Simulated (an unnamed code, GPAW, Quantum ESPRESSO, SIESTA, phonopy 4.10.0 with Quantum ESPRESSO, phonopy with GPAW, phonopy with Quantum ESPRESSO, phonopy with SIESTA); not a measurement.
# TlGeH3 (Pm-3m): frozen phonons in the unit cell

Wanted: relaxed cell and Γ modes of TlGeH3 (Pm-3m), from more than one program.

Main program and level: Quantum ESPRESSO 7.5; DFT LDA, scalar-relativistic, plane waves, PseudoDojo norm-conserving pseudopotentials (first level).

The structure was built from a prototype and need not be the compound's stable phase.

## 1. Set-up

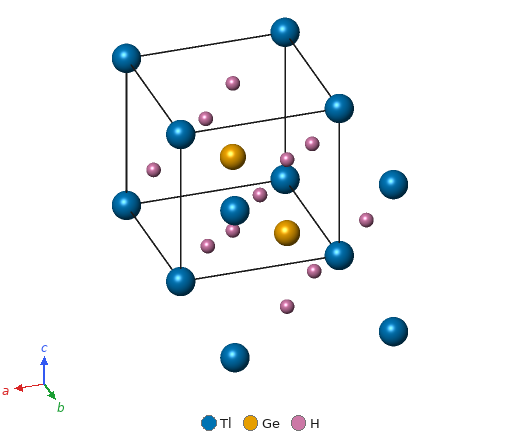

Start, viewed from a free direction; thallium blue, germanium orange, hydrogen pink. 1×2×1 cells are drawn. Some periodic images of atoms are drawn too.

## 2. A probe with smearing

A cheap run with smearing and empty bands tells whether the crystal has a gap, which sets the smearing width and the k meshes later on.

This step: DFT LDA, scalar-relativistic, plane waves, PAW; PAW set soft_1 (unnamed code).

Contents of input.yaml:

```yaml
crystal:
  lattice:
    - [4.41, 0.0, 0.0]
    - [0.0, 4.41, 0.0]
    - [0.0, 0.0, 4.41]
  atoms:
    - { symbol: Tl, position: [0.0, 0.0, 0.0] }
    - { symbol: Ge, position: [0.5, 0.5, 0.5] }
    - { symbol: H, position: [0.5, 0.5, 0.0] }
    - { symbol: H, position: [0.5, 0.0, 0.5] }
    - { symbol: H, position: [0.0, 0.5, 0.5] }
kpoints:
  mp_grid: { grid: [4, 4, 4] }
hamiltonian:
  xc: lda
  pseudopotentials: { kind: paw, paw: { folder: soft_1 }, xc_functional: pbe }
scf:
  occupations: { method: gaussian, width: 0.1 }
output:
  forces: true
  stress: true
  eigenvalues: true
```

Command:

```console
$ dft run input.yaml --threads 4 --pin off --max-ram 9216MiB --backend cpu --events-out ev --progress --plain --runs-dir out
```

Numbers of over 12 decimals in the logs are rounded to 6 here.

Output:

```text
Engine: dft, aarch64-unknown-linux-gnu
Pseudopotentials: kind: paw
Pseudopotential: Tl, paw, valence charge 13, recommended cutoff 420 eV (normal), soft_1/Tl.paw
Pseudopotential: Ge, paw, valence charge 14, recommended cutoff 420 eV (normal), soft_1/Ge.paw
Pseudopotential: H, paw, valence charge 1, recommended cutoff 420 eV (normal), soft_1/H.paw
Functional definition: SPW92
  exchange = slater_x
  correlation = pw_c
Crystal: 5 atoms, lattice volume = 85.766 Å³
Basis set: ecut = 420 eV, 1743 PW (Γ)
Bands: 20, of which v1, the nominal top of the filled ones, is band 15 counted from 1 (14 counted from 0)
Symmetry: 48 space group operations
Space group: Pm-3m (ITA 221), of the structure as read, at distance tolerance 4.4e-5 Å
k-points: 10 of 64
Non-local potential: Tl, projectors of the file, l = 0: 2, l = 1: 2, l = 2: 2, l = 3: 1
Non-local potential: Ge, projectors of the file, l = 0: 2, l = 1: 2, l = 2: 3, l = 3: 1
[...]
--- Forces (eV/Å), atoms counted from 1 ---
  atom   1  Tl    -0.00000000     0.00000000    -0.00000000
  atom   2  Ge     0.00000000    -0.00000000    -0.00000000
  atom   3  H     -0.00000000    -0.00000000    -0.00000000
  atom   4  H     -0.00000000    -0.00000000     0.00000000
  atom   5  H      0.00000000    -0.00000000     0.00000000
  max |Σ_I F_I| component: 1.65e-29 eV/Å
--- Stress (GPa, compression-positive) ---
       -8.321070       0.000000       0.000000
       -0.000000      -8.321070       0.000000
        0.000000       0.000000      -8.321070
  P = ⅓ Tr σ = -8.3211 GPa (-83.211 kbar)
--- Band table (eV; the first three rows and the last of 10) ---
  k-point 0: bands = [... 11 lower, -0.4545, 3.1626, 3.1626, 4.3658, 4.3658, 4.3658, 7.3788, 9.5756, ... 1 higher]
  k-point 1: bands = [... 11 lower, -1.1337, 1.9557, 3.2131, 4.7545, 4.7545, 5.5176, 7.3484, 8.6907, ... 1 higher]
  k-point 2: bands = [... 11 lower, -2.2114, 2.1876, 3.2659, 4.1096, 5.3490, 5.3490, 7.6366, 7.6366, ... 1 higher]
  k-point 9: bands = [... 11 lower, -0.3893, 0.7368, 0.7368, 0.7368, 4.8352, 4.8352, 4.8352, 11.8034, ... 1 higher]
[key lines of the parts left out:]
SCF converged after 8 iterations
Free energy (F): -15407.734965 eV
Fermi energy:    4.721378 eV
```

Elapsed: 0.48 s, on 4 threads of Arm Neoverse V2, shared host; peak memory 0.33 GiB; 1.3 s of CPU time.

Worked out from the results:

- pressure: -8.321 GPa
- volume per atom: 17.15 Å³
- gap on the k-mesh: 0 eV

No gap opens on this mesh, so smearing is kept; the start stands at -8.3 GPa.

## 3. The level's own cell, Quantum ESPRESSO LDA

A level has its own equilibrium cell, which is sought here; levels that aren't relaxed below take the first one's cell. Plane waves with PseudoDojo NC potentials: the basis doesn't move with the atoms and converges with the cutoff.

This step: DFT LDA, scalar-relativistic, plane waves, PseudoDojo norm-conserving pseudopotentials (Quantum ESPRESSO 7.5).

Contents of relax.py:

```python
import os
import numpy as np
from ase.io import read, write
from ase.calculators.espresso import Espresso, EspressoProfile
from ase.constraints import FixSymmetry
from ase.optimize import BFGS
from ase.filters import FrechetCellFilter

def calculator(label):
    return Espresso(profile=EspressoProfile(command='mpirun -n 4 pw.x -nk 4', pseudo_dir=os.path.abspath('pseudo')), directory=label,
                    pseudopotentials={'Tl': 'Tl.upf', 'Ge': 'Ge.upf', 'H': 'H.upf'}, kpts=(8, 8, 8),
                    input_data=dict(ecutwfc=81.0, ecutrho=324.0, occupations='smearing', smearing='fd', degauss=0.00735, conv_thr=1e-10,
                                    mixing_beta=0.7, electron_maxstep=200, tprnfor=True, tstress=True, disk_io='none'))

atoms = read('POSCAR')
atoms.set_constraint(FixSymmetry(atoms, symprec=1e-3))
atoms.calc = calculator('relax')
opt = BFGS(FrechetCellFilter(atoms), trajectory='relax.traj')
if not opt.run(fmax=0.002, steps=80):
    raise RuntimeError('relaxation not converged')
print('cell', atoms.cell.cellpar().round(4), 'volume per atom', round(atoms.get_volume() / len(atoms), 4))
```

Contents of POSCAR:

```
Tl Ge H 
 1.0000000000000000
     4.4100000000000001    0.0000000000000000    0.0000000000000000
     0.0000000000000000    4.4100000000000001    0.0000000000000000
     0.0000000000000000    0.0000000000000000    4.4100000000000001
 Tl  Ge  H  
   1   1   3
Direct
  0.0000000000000000  0.0000000000000000  0.0000000000000000
  0.5000000000000000  0.5000000000000000  0.5000000000000000
  0.5000000000000000  0.5000000000000000  0.0000000000000000
  0.5000000000000000  0.0000000000000000  0.5000000000000000
  0.0000000000000000  0.5000000000000000  0.5000000000000000
```

Command:

```console
$ python relax.py
```

Output:

```text
[clock times left out]
Step          Energy          fmax
BFGS:    0    -4123.310515        0.962507
BFGS:    1    -4123.349942        0.949725
BFGS:    2    -4123.856016        0.725336
BFGS:    3    -4124.204218        0.424839
BFGS:    4    -4124.346792        0.031058
BFGS:    5    -4124.347387        0.005311
BFGS:    6    -4124.347408        0.000032
cell [ 3.8901  3.8901  3.8901 90.     90.     90.    ] volume per atom 11.7735
```

Relaxation path:

```
step  energy less that of the first step (eV)  volume (Å³)
   1                                   0.0000        85.77
   2                                  -0.0394        85.06
   3                                  -0.5455        75.44
   4                                  -0.8937        66.91
   5                                  -1.0363        59.35
   6                                  -1.0369        58.79
   7                                  -1.0369        58.87
```

```
conventional cell, symmetrised  before  after   change
                         a (Å)   4.410  3.890  -11.8 %
                         b (Å)   4.410  3.890  -11.8 %
                         c (Å)   4.410  3.890  -11.8 %
              volume (Å³/atom)   17.15  11.77  -31.4 %
```

Final coordinates:

```
Tl Ge H
1.0
     3.89008    0.00000    0.00000
     0.00000    3.89008    0.00000
     0.00000    0.00000    3.89008
Tl Ge H
1 1 3
Cartesian
  0.0000 0.0000 0.0000
  1.9450 1.9450 1.9450
  1.9450 1.9450 0.0000
  1.9450 0.0000 1.9450
  0.0000 1.9450 1.9450
```

Numbers from this step:

| Quantity | Value |
| --- | --- |
| volume per atom | 11.77 Å³ |

The cutoff is raised for this step, since the stress converges more slowly than the forces and a low one would shrink the cell.

## 4. Displaced cells, Quantum ESPRESSO LDA (own cell)

At the zone centre all cells move alike, so single atoms of the unit cell are moved, by 0.01 Å along the few directions that symmetry leaves unlike.

Contents of forces.py:

```python
import os
import numpy as np
from ase.io import read, write
from ase.calculators.espresso import Espresso, EspressoProfile
from glob import glob

def calculator(label):
    return Espresso(profile=EspressoProfile(command='mpirun -n 4 pw.x -nk 4', pseudo_dir=os.path.abspath('pseudo')), directory=label,
                    pseudopotentials={'Tl': 'Tl.upf', 'Ge': 'Ge.upf', 'H': 'H.upf'}, kpts=(8, 8, 8),
                    input_data=dict(ecutwfc=70.0, ecutrho=280.0, occupations='smearing', smearing='fd', degauss=0.00735, conv_thr=1e-10,
                                    mixing_beta=0.7, electron_maxstep=200, tprnfor=True, tstress=False, disk_io='none'))

forces = []
for name in sorted(glob('POSCAR-*')):
    atoms = read(name, format='vasp')
    atoms.calc = calculator(name.replace('POSCAR', 'disp'))
    forces.append(atoms.get_forces())
    print(name, 'energy', round(atoms.get_potential_energy(), 6), 'eV  largest force', round(float(abs(forces[-1]).max()), 5), 'eV/A', flush=True)
np.save('forces.npy', np.array(forces))
```

Contents of POSCAR:

```
Tl Ge H 
 1.0000000000000000
     3.8900829999999993    0.0000000000000000    0.0000000000000000
     0.0000000000000000    3.8900829999999993    0.0000000000000000
     0.0000000000000000    0.0000000000000000    3.8900829999999993
 Tl  Ge  H  
   1   1   3
Direct
  0.0000000000000000  0.0000000000000000  0.0000000000000000
  0.5000000000000000  0.5000000000000000  0.5000000000000000
  0.5000000000000000  0.5000000000000000  0.0000000000000000
  0.5000000000000000  0.0000000000000000  0.5000000000000000
  0.0000000000000000  0.5000000000000000  0.5000000000000000
```

Contents of displace.py:

```python
import phonopy
from phonopy.interface.calculator import read_crystal_structure, write_supercells_with_displacements

cell, info = read_crystal_structure('POSCAR', interface_mode='vasp')
ph = phonopy.Phonopy(cell, supercell_matrix=[1, 1, 1], primitive_matrix='P')
ph.generate_displacements(distance=0.01)
write_supercells_with_displacements('vasp', ph.supercell, ph.supercells_with_displacements)
ph.save('phonopy_disp.yaml')
print(len(ph.supercells_with_displacements), 'displaced supercells of', len(ph.supercell), 'atoms')
```

Command:

```console
$ python displace.py
$ python forces.py
```

Output:

```text
POSCAR-001 energy -4124.333197 eV  largest force 0.01966 eV/A
POSCAR-002 energy -4124.333343 eV  largest force 0.03982 eV/A
POSCAR-003 energy -4124.333359 eV  largest force 0.02819 eV/A
```

The largest force components lie between 0.020 and 0.040 eV/Å.

## 5. From forces to phonons, Quantum ESPRESSO LDA (own cell)

Forces over shifts give the constants, symmetry fills in the rest, and the drift of the forces is removed so that the acoustic modes vanish at Γ.

Contents of phonons.py:

```python
import numpy as np
import phonopy

ph = phonopy.load('phonopy_disp.yaml', produce_fc=False, is_nac=False)
f = np.load('forces.npy')
ph.forces = f - f.mean(axis=1, keepdims=True)
ph.produce_force_constants()
ph.symmetrize_force_constants()
ph.run_qpoints([[0, 0, 0]])
print('THz', np.round(ph.qpoints.frequencies[0], 3))
ph.set_irreps([0, 0, 0], degeneracy_tolerance=0.05)
ph.show_irreps()
```

Command:

```console
$ python phonons.py
```

Output:

```text
THz [-30.415 -30.415 -30.415  -0.     -0.      0.      2.881   2.881   2.881
  16.858  16.858  16.858  17.519  17.519  17.519]

-------------------------------
  Irreducible representations
-------------------------------
q-point: [0. 0. 0.]
Point group: m-3m
Point group at q-point: m-3m

Original rotation matrices:

     1         2         3         4         5         6
 --------  --------  --------  --------  --------  --------
  1  0  0  -1  0  0   0 -1  0   0  1  0  -1  0  0   1  0  0
  0  1  0   0 -1  0   1  0  0  -1  0  0   0 -1  0   0  1  0
  0  0  1   0  0 -1   0  0  1   0  0 -1   0  0  1   0  0 -1

     7         8         9        10        11        12
 --------  --------  --------  --------  --------  --------
  0  1  0   0 -1  0   1  0  0  -1  0  0   0 -1  0   0  1  0
 -1  0  0   1  0  0   0 -1  0   0  1  0  -1  0  0   1  0  0
  0  0  1   0  0 -1   0  0 -1   0  0  1   0  0 -1   0  0  1

    13        14        15        16        17        18
 --------  --------  --------  --------  --------  --------
 -1  0  0   1  0  0   0  1  0   0 -1  0   0  0  1   0  0 -1
  0  1  0   0 -1  0   1  0  0  -1  0  0   1  0  0  -1  0  0
  0  0 -1   0  0  1   0  0 -1   0  0  1   0  1  0   0 -1  0

    19        20        21        22        23        24
 --------  --------  --------  --------  --------  --------
  0  0  1   0  0 -1   0  0  1   0  0 -1   0  0  1   0  0 -1
  0 -1  0   0  1  0  -1  0  0   1  0  0   0  1  0   0 -1  0
  1  0  0  -1  0  0   0 -1  0   0  1  0  -1  0  0   1  0  0

    25        26        27        28        29        30
 --------  --------  --------  --------  --------  --------
  0  0 -1   0  0  1   0  0 -1   0  0  1   0  0 -1   0  0  1
  1  0  0  -1  0  0   0 -1  0   0  1  0  -1  0  0   1  0  0
  0 -1  0   0  1  0  -1  0  0   1  0  0   0  1  0   0 -1  0

    31        32        33        34        35        36
 --------  --------  --------  --------  --------  --------
  0  0 -1   0  0  1   0  1  0   0 -1  0   1  0  0  -1  0  0
[...]
37        38        39        40        41        42
 --------  --------  --------  --------  --------  --------
[...]
43        44        45        46        47        48
 --------  --------  --------  --------  --------  --------
[...]
Transformation matrix:

 1.000  0.000  0.000
 0.000  1.000  0.000
 0.000  0.000  1.000

Rotation matrices after transformation matrix:

     E         i        C4        S4       C4^2       sgh
 --------  --------  --------  --------  --------  --------
[...]
C4        S4       C4^2       sgh       C2        sgd
 --------  --------  --------  --------  --------  --------
[...]
C4^2       sgh       C2        sgd       C3        S6
 --------  --------  --------  --------  --------  --------
[...]
C2        sgd       C3        S6        C4        S4
 --------  --------  --------  --------  --------  --------
[...]
C3        S6        C2        sgd       C3        S6
 --------  --------  --------  --------  --------  --------
[...]
C4        S4        C3        S6        C4        S4
 --------  --------  --------  --------  --------  --------
[...]
0  1  0   0 -1  0   0  0  1   0  0 -1   0  0  1   0  0 -1
  1  0  0  -1  0  0   1  0  0  -1  0  0   0 -1  0   0  1  0

    C3        S6        C2        sgd       C3        S6
 --------  --------  --------  --------  --------  --------
  0 -1  0   0  1  0  -1  0  0   1  0  0   0 -1  0   0  1  0
  0  0  1   0  0 -1   0  0  1   0  0 -1   0  0 -1   0  0  1
 -1  0  0   1  0  0   0  1  0   0 -1  0   1  0  0  -1  0  0

    C2        sgd       C3        S6        C4        S4
 --------  --------  --------  --------  --------  --------
 -1  0  0   1  0  0   0  1  0   0 -1  0   1  0  0  -1  0  0
  0  0 -1   0  0  1   0  0 -1   0  0  1   0  0 -1   0  0  1
  0 -1  0   0  1  0  -1  0  0   1  0  0   0  1  0   0 -1  0

Character table:

  1 ( -30.415): T1u
    ( 3,   0.0) ( 3, 180.0) ( 1,   0.0) ( 1, 180.0) ( 1, 180.0) ( 1,   0.0)
    ( 1,   0.0) ( 1, 180.0) ( 1, 180.0) ( 1,   0.0) ( 1, 180.0) ( 1,   0.0)
    ( 1, 180.0) ( 1,   0.0) ( 1, 180.0) ( 1,   0.0) ( 0,   0.0) ( 0,   0.0)
    ( 1, 180.0) ( 1,   0.0) ( 0,   0.0) ( 0,   0.0) ( 1,   0.0) ( 1, 180.0)
    ( 0,   0.0) ( 0,   0.0) ( 1, 180.0) ( 1,   0.0) ( 0,   0.0) ( 0,   0.0)
    ( 1,   0.0) ( 1, 180.0) ( 0,   0.0) ( 0,   0.0) ( 1,   0.0) ( 1, 180.0)
    ( 0,   0.0) ( 0,   0.0) ( 1, 180.0) ( 1,   0.0) ( 0,   0.0) ( 0,   0.0)
    ( 1, 180.0) ( 1,   0.0) ( 0,   0.0) ( 0,   0.0) ( 1,   0.0) ( 1, 180.0)

  4 (  -0.000): T1u
    ( 3,   0.0) ( 3, 180.0) ( 1,   0.0) ( 1, 180.0) ( 1, 180.0) ( 1,   0.0)
    ( 1,   0.0) ( 1, 180.0) ( 1, 180.0) ( 1,   0.0) ( 1, 180.0) ( 1,   0.0)
    ( 1, 180.0) ( 1,   0.0) ( 1, 180.0) ( 1,   0.0) ( 0,   0.0) ( 0,   0.0)
    ( 1, 180.0) ( 1,   0.0) ( 0,   0.0) ( 0,   0.0) ( 1,   0.0) ( 1, 180.0)
    ( 0,   0.0) ( 0,   0.0) ( 1, 180.0) ( 1,   0.0) ( 0,   0.0) ( 0,   0.0)
    ( 1,   0.0) ( 1, 180.0) ( 0,   0.0) ( 0,   0.0) ( 1,   0.0) ( 1, 180.0)
    ( 0,   0.0) ( 0,   0.0) ( 1, 180.0) ( 1,   0.0) ( 0,   0.0) ( 0,   0.0)
    ( 1, 180.0) ( 1,   0.0) ( 0,   0.0) ( 0,   0.0) ( 1,   0.0) ( 1, 180.0)

  7 (   2.881): T1u
[...]
10 (  16.858): T1u
[...]
13 (  17.519): T2u
    ( 3,   0.0) ( 3, 180.0) ( 1, 180.0) ( 1,   0.0) ( 1, 180.0) ( 1,   0.0)
    ( 1, 180.0) ( 1,   0.0) ( 1, 180.0) ( 1,   0.0) ( 1,   0.0) ( 1, 180.0)
    ( 1, 180.0) ( 1,   0.0) ( 1,   0.0) ( 1, 180.0) ( 0,   0.0) ( 0,   0.0)
    ( 1,   0.0) ( 1, 180.0) ( 0,   0.0) ( 0,   0.0) ( 1, 180.0) ( 1,   0.0)
    ( 0,   0.0) ( 0,   0.0) ( 1,   0.0) ( 1, 180.0) ( 0,   0.0) ( 0,   0.0)
    ( 1, 180.0) ( 1,   0.0) ( 0,   0.0) ( 0,   0.0) ( 1, 180.0) ( 1,   0.0)
    ( 0,   0.0) ( 0,   0.0) ( 1,   0.0) ( 1, 180.0) ( 0,   0.0) ( 0,   0.0)
    ( 1,   0.0) ( 1, 180.0) ( 0,   0.0) ( 0,   0.0) ( 1, 180.0) ( 1,   0.0)
```

Worked out from the results:

```
highest optical zone-centre mode (no LO-TO term) : 584.4 cm⁻¹
lowest optical zone-centre mode                  : -1015 cm⁻¹
```

No LO-TO term; unit eigenvectors of the mass-weighted matrix. Modes at Γ, with each element's share of the kinetic energy (negative means imaginary):

```
mode  frequency (cm⁻¹)  symmetry  Tl %  Ge %  H %
   1           -1014.5       T1u     0     1   99
   2           -1014.5       T1u     0     1   99
   3           -1014.5       T1u     0     1   99
   4               0.0       T1u    73    26    1
   5               0.0       T1u    73    26    1
   6               0.0       T1u    73    26    1
   7              96.1       T1u    27    71    2
   8              96.1       T1u    27    71    2
   9              96.1       T1u    27    71    2
  10             562.3       T1u     0     2   98
  11             562.3       T1u     0     2   98
  12             562.3       T1u     0     2   98
  13             584.4       T2u     0     0  100
  14             584.4       T2u     0     0  100
  15             584.4       T2u     0     0  100
```

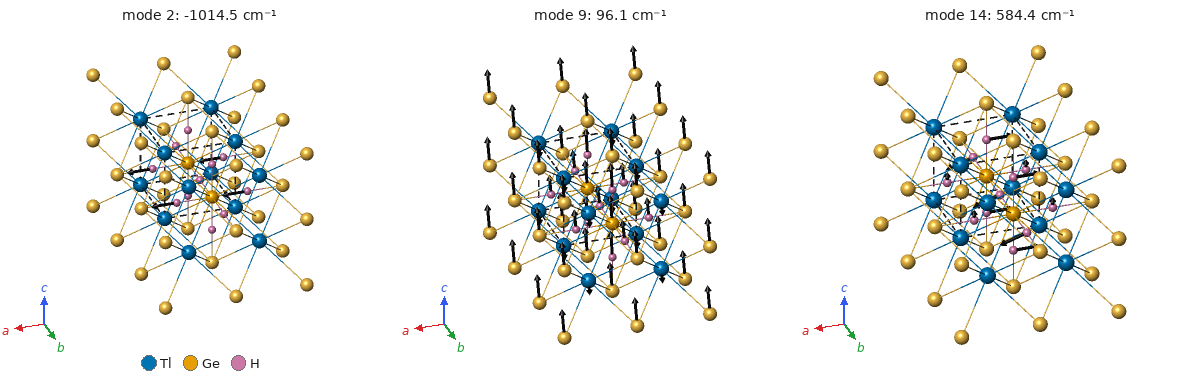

Displacement patterns of modes 2, 9 and 14 at Γ; arrows are exaggerated. 1×2×1 cells are drawn. Some periodic images of atoms are drawn too.

The lowest optical mode at Γ is imaginary, 1015i cm⁻¹.

## 6. The level's own cell, GPAW LDA

A level has its own equilibrium cell, which is sought here; levels that aren't relaxed below take the first one's cell. Plane waves don't move with the atoms and converge with the cutoff; the PAW setups add fixed atomic parts.

This step: DFT LDA, scalar-relativistic, plane waves, GPAW PAW setups (GPAW 26.7.0).

Contents of relax.py:

```python
import os
import numpy as np
from ase.io import read, write
from gpaw import GPAW, PW, FermiDirac
from ase.constraints import FixSymmetry
from ase.optimize import BFGS
from ase.filters import FrechetCellFilter

def calculator(label):
    return GPAW(mode=PW(850), xc='LDA', kpts={'size': (10, 10, 10), 'gamma': True}, occupations=FermiDirac(0.1),
                convergence={'forces': 1e-4, 'density': 1e-7}, maxiter=200, txt=label + '.txt')

atoms = read('POSCAR')
atoms.set_constraint(FixSymmetry(atoms, symprec=1e-3))
atoms.calc = calculator('relax')
opt = BFGS(FrechetCellFilter(atoms), trajectory='relax.traj')
if not opt.run(fmax=0.002, steps=80):
    raise RuntimeError('relaxation not converged')
print('cell', atoms.cell.cellpar().round(4), 'volume per atom', round(atoms.get_volume() / len(atoms), 4))
```

POSCAR is that of step 4.

Command:

```console
$ mpirun -n 4 gpaw python relax.py
```

Output:

```text
[clock times left out]
Step          Energy          fmax
BFGS:    0      -17.128274        0.009496
BFGS:    1      -17.128279        0.009173
BFGS:    2      -17.128345        0.000040
cell [ 3.8932  3.8932  3.8932 90.     90.     90.    ] volume per atom 11.8018
cell [ 3.8932  3.8932  3.8932 90.     90.     90.    ] volume per atom 11.8018
cell [ 3.8932  3.8932  3.8932 90.     90.     90.    ] volume per atom 11.8018
cell [ 3.8932  3.8932  3.8932 90.     90.     90.    ] volume per atom 11.8018
```

Little changed from the start: no atom moved by 0.005 Å and no cell edge by 0.1 %.

Worked out from the results:

| Item | Value |
| --- | --- |
| volume per atom | 11.80 Å³ |

Its volume is 0.2 % above that of the first level. The cutoff is raised for this step, since the stress converges more slowly than the forces and a low one would shrink the cell.

(Part 1 of 3 ends here.)

[Host names and launcher messages were left out of these logs when they were recorded.]

[Logs are printed without paths, hosts, clocks, repeated set-up lines and the standing remarks that a program may print on its own settings, such as how far it seeks lower states.]

[Hosts, paths, dates, database ids (printed as entryN), source tags and the programs' standing remarks are cut or masked in the printed files.]
